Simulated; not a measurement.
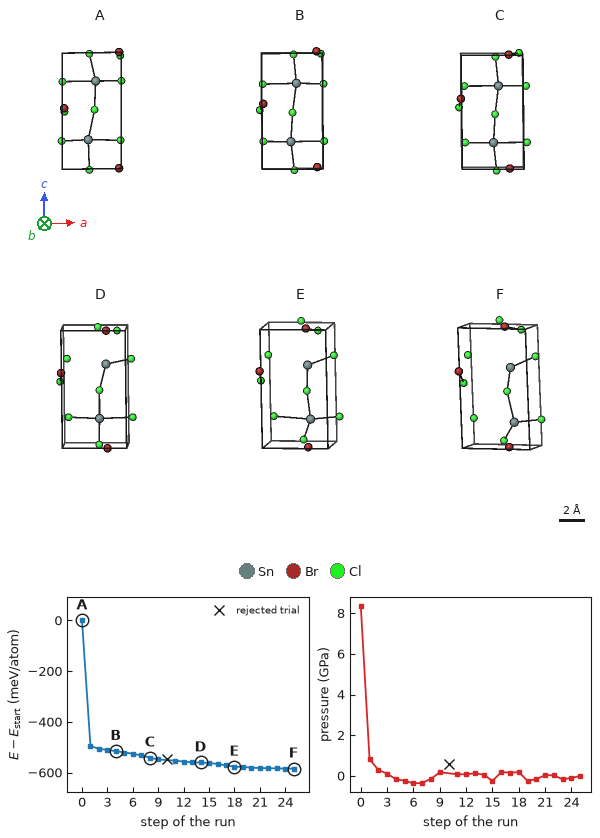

Frames of a relaxation of crystalline SnBrCl3 (a generated structure, set up in P1) (coarse preliminary run), marked on the history of the run. A ball-and-stick model of the cell of the calculation, seen along the b axis.

Computed with an electronic-structure code, DFT PBE, scalar-relativistic, plane waves, PAW. (plane-wave cutoff 420 eV; k-point mesh 4 × 2 × 2; occupations gaussian; smearing width 0.1 eV; no spin polarisation; cell and atoms relaxed; force threshold 0.025 eV/Å; at most 60 steps)

### Describe the path.

The run was cut off at its time limit before the relaxation converged, so the last structure is only a point on the way. A Br atom moves most relative to the cell: 1.60 Å along −a. By element the largest moves are Br 1.60 Å, Sn 1.48 Å, Cl 1.04 Å. Cell: a 4.895 → 5.628 Å (+15.0 %), b 8.061 → 7.353 Å (−8.8 %), c 9.642 → 10.006 Å (+3.8 %), α 91.0° → 85.9°, β 89.2° → 93.2°, γ 91.2° → 77.0°. Volume +5.5 %. Some distances before and after: Cl–Sn 2.538 → 4.559 Å, Br–Cl 3.975 → 2.411 Å, Br–Cl 3.857 → 2.424 Å, Cl–Sn 4.055 → 2.678 Å. New near contacts form: Br–Cl (3.86 → 2.42 Å), Br–Cl (3.98 → 2.41 Å), Cl–Sn (4.05 → 2.68 Å), Cl–Sn (4.12 → 2.84 Å). Near contacts open: Cl–Sn (2.54 → 4.56 Å), Cl–Sn (2.56 → 3.39 Å). Among the angles between lasting bonds that change: Cl–Sn–Cl 76.4° → 93.9°, Cl–Sn–Cl 85.0° → 92.9°. The space group stays P1 (No. 1). The energy falls by 584 meV per atom in 24 accepted moves (25 points after the start). The largest force component goes from 26 to 0.05 eV/Å. The pressure goes from 8.37 to −0.01 GPa. The line search rejected the trial step at point 10 of the run, counted from 0. Cost: 6.4 min on 1 thread of Intel(R) Xeon(R) Platinum 8488C (Sapphire Rapids), on a shared host, peak memory 0.63 GiB. From step 0 to 4: a Br atom moves most (0.51 Å), volume +4.8 %, energy −515 meV per atom. From step 4 to 8: a Br atom moves most (0.69 Å), volume −1.9 %, energy −25.9 meV per atom. From step 8 to 14: a Sn atom moves most (0.53 Å), volume +2.2 %, energy −19.1 meV per atom. From step 14 to 18: Sn and Cl atoms move most (0.59 Å), volume +2.2 %, energy −16.7 meV per atom. From step 18 to 25: Cl atoms move most (0.33 Å), volume −1.8 %, energy −7.5 meV per atom.
